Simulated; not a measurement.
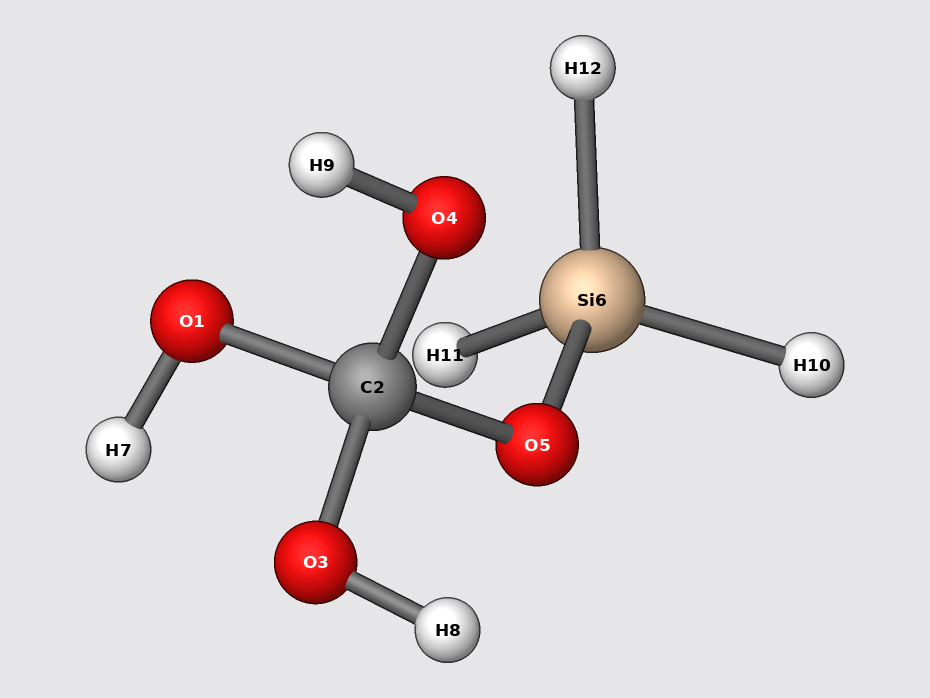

The questions are on Mulliken charges. The geometry was computed by an optimisation with PBE-D4/def2-SVP. No frequency run is at hand to confirm it as a minimum. Level of theory: RKS PBE-D4/def2-SVP.

Give the Mulliken charges atom by atom.

```
atom  value (e)
  O1      −0.23
  C2       0.27
  O3      −0.22
  O4      −0.20
  O5      −0.41
 Si6       0.46
  H7       0.18
  H8       0.18
  H9       0.18
 H10      −0.07
 H11      −0.08
 H12      −0.06
```

Mulliken values depend strongly on the basis set and can even reverse the polarity of a bond.

The run behind this (12 atoms in its input) needed 14 s (wall time) on 4 threads of Arm Neoverse V2. The host was shared, so the time is rough. The program was a development build.
